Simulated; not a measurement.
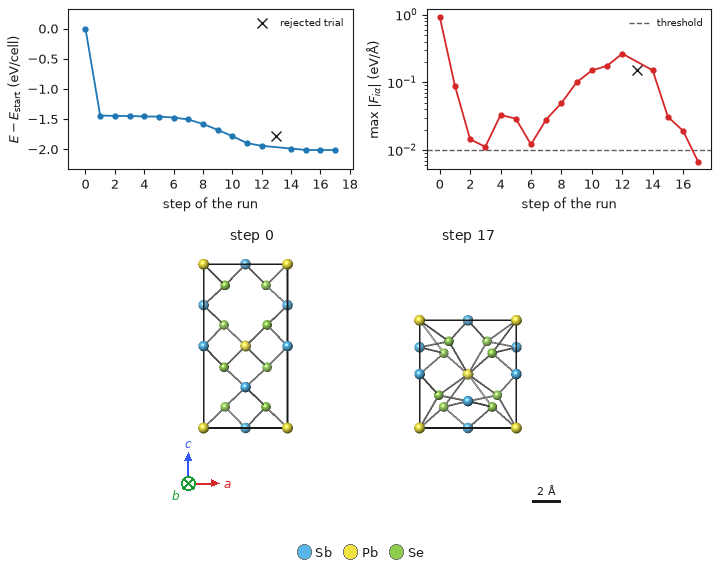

First and last geometry of a relaxation of crystalline Sb2PbSe4 (built on the Al2ZnS4-82 type type), with the history of the run. The picture is a ball-and-stick view of the conventional cell (2 times the calculation's cell), seen along the b axis. Lengths and directions refer to the drawn axes.

These are results of an electronic-structure code, DFT, PBEsol, plane waves, PAW, not measurements. (plane-wave cutoff 420 eV; k-point mesh 6 × 6 × 6; occupations fermi dirac; smearing width 0.03 eV; no spin polarisation; cell and atoms relaxed; force threshold 0.01 eV/Å; at most 120 steps)

Question: What do the curves and the structures tell?

Answer: The run was cut off at its time limit before the relaxation converged, so the last structure is only a point on the way. After 16 accepted moves (17 points after the start) the energy has fallen by 2.012 eV per cell of the calculation. Largest force component: 0.94 eV/Å at the start, 0.0066 eV/Å at the end. The pressure goes from 10.55 to −0.02 GPa. The line search rejected the trial step at point 13 of the run. The largest moves relative to the cell, 0.62 Å, are those of Se atoms. Sb and Pb stay in place. The volume changes by −12.6 %, with a = b 6.083 → 7.017 Å (+15.3 %), c 11.875 → 7.804 Å (−34.3 %). Among the contacts that change: Pb–Se 4.876 → 3.263 Å, Se–Se 4.186 → 3.265 Å, Pb–Se 2.688 → 3.148 Å, Sb–Se 2.585 → 2.792 Å. Among the angles between lasting bonds that change: Se–Sb–Se 112.5° → 162.5°, Sb–Se–Pb 107.4° → 84.8°, Se–Sb–Se 108.0° → 91.3°. The space group stays I-4 (No. 82). Cost: 5.7 min on 4 threads of Intel(R) Xeon(R) Processor @ 2.50GHz (Skylake/Cascade Lake) (shared host), peak memory 0.92 GiB.
